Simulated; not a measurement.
# Ge₂H₅SCl: single-point calculation

Ge₂H₅SCl, set up with UKS r2SCANh/6-31G*.

The geometry comes from this level: PBE0-D4/def2-TZVP.

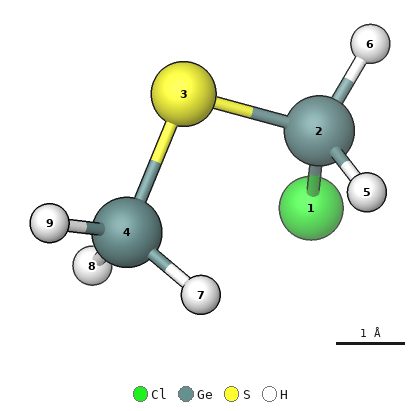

*The input geometry (ball-and-stick view, seen at an oblique angle; atoms are numbered from 1 in the order of the input). Sticks mark near contacts.*

### Input
```yaml
crystal:
  periodic: [true, true, true]
  atoms:
    - {symbol: Cl, position_ang: [-0.116933, 0.518385, -2.508739]}
    - {symbol: Ge, position_ang: [0.733266, 1.341595, -0.700770]}
    - {symbol: S, position_ang: [-0.618967, 0.992818, 0.997844]}
    - {symbol: Ge, position_ang: [-0.699229, -1.237785, 0.901476]}
    - {symbol: H, position_ang: [2.070444, 0.613770, -0.514993]}
    - {symbol: H, position_ang: [0.866275, 2.854427, -0.894937]}
    - {symbol: H, position_ang: [0.690502, -1.763693, 0.511234]}
    - {symbol: H, position_ang: [-1.751321, -1.676041, -0.122919]}
    - {symbol: H, position_ang: [-1.085437, -1.689875, 2.314603]}
basis:
  gaussian: {orbitals: "6-31G*"}
magnetization: {spin_polarized: true, initial_magnetization: 0}
hamiltonian: {xc: {name: r2SCANh}}
output: {forces: true}
```

Hardware: 4 threads of AMD EPYC, 15 GiB of memory available, shared host.

Launch command:
```bash
dft run in.yaml --threads 4 --pin off --events-out ev --progress --plain --max-ram 10444MiB
```

### The program's output
```
Error: YAML parse error: error: line 2 column 3: crystal: missing field `lattice` (a structure is typed as `lattice` and `atoms`, a molecule's as `atoms` in Å alone, or read from a run's directory, `checkpoint`)
 --> <input>:2:3
  |
1 | crystal:
2 |   periodic: [true, true, true]
  |   ^ crystal: missing field `lattice` (a structure is typed as `lattice` and `atoms`, a molecule's as `atoms` in Å alone, or read from a run's directory, `checkpoint`)
3 |   atoms:
4 |     - {symbol: Cl, position_ang: [-0.116933, 0.518385, -2.508739]}
  |
```

### Outcome

```tsv
quantity	value
outcome	refused by the program
```

### What went wrong

A setting was made wrong on purpose: periodic. The program refused the input: “YAML parse error: error: line 2 column 3: crystal: missing field `lattice` (a structure is typed as `lattice` and `atoms`, a molecule's as `atoms` in Å alone, or read from a run's directory, `checkpoint`) --> <input>:2:3 | 1 | crystal: 2 | periodic: [true, true, true] | ^ crystal: missing field `lattice` (a structure …”

Run time: the run behind this (9 atoms in its input) lasted 0.05 s of wall time on 4 threads of AMD EPYC 9R45. The machine was shared, so the time is rough. The program was a development build.
